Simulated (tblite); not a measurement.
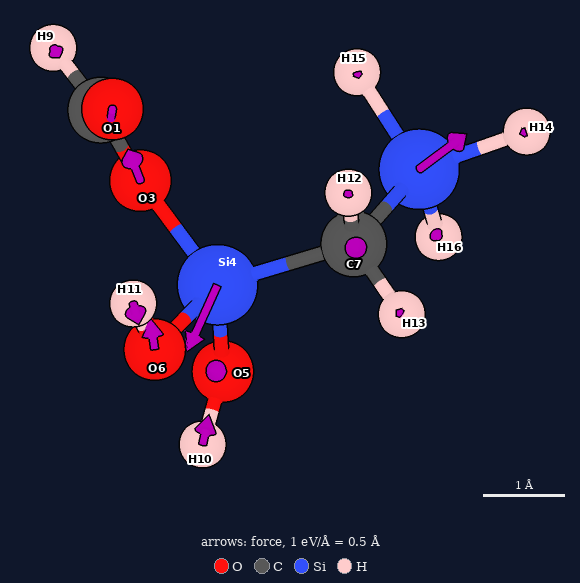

Starting geometry of C2H8O4Si2 with the computed forces as purple arrows. The picture is a ball-and-stick view, seen at a tilt.

Method: GFN2-xTB geometry optimisation, gas phase (tblite 0.8.0). 

Question: What follows when this structure is relaxed?

Answer: It isn't relaxed: the largest force vector, on a Si atom, is 1.99 eV/Å. The final displacements have little in common with the starting forces (cosine between the two patterns 0.26). After 75 geometry steps the energy has fallen by 28.7 kJ/mol. The largest move after the best rigid fit is that of an H atom, 0.64 Å. Largest moves by element: H 0.64 Å, O 0.24 Å, Si 0.21 Å, C 0.12 Å. Among the contacts that change: C–Si 1.839 → 1.904 Å, O–Si 1.648 → 1.610 Å, C–O 1.337 → 1.301 Å, O–Si 1.672 → 1.704 Å. Among the angles between lasting bonds that change: O–Si–C 109.5° → 117.7°, Si–O–H 113.3° → 121.0°, Si–C–Si 108.1° → 113.7°. Among other motions, groups turn about O–Si by about 60°. The run took 0.97 s on 1 thread of Arm Neoverse N1, on a shared host.
